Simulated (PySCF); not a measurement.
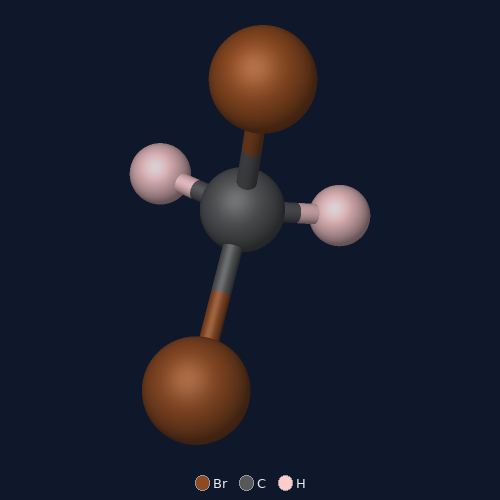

Ball-and-stick drawing of a structure.

The geometry was computed by an optimisation with PBE0-D3(BJ)/def2-SVP. No frequency run is at hand to confirm it as a minimum.

Identify the structure.

It has 5 atoms: 1 carbon, 2 hydrogen and 2 bromine (CH2Br2). As SMILES it reads `BrCBr`. Among its groups: C–Br bond. This geometry has C2v symmetry. Coordination: 1 C tetrahedral.

Run time: the PBE0-D3(BJ)/def2-SVP geometry optimisation behind this (5 atoms in its input) needed 24 s of wall time on one thread (processor not recorded).
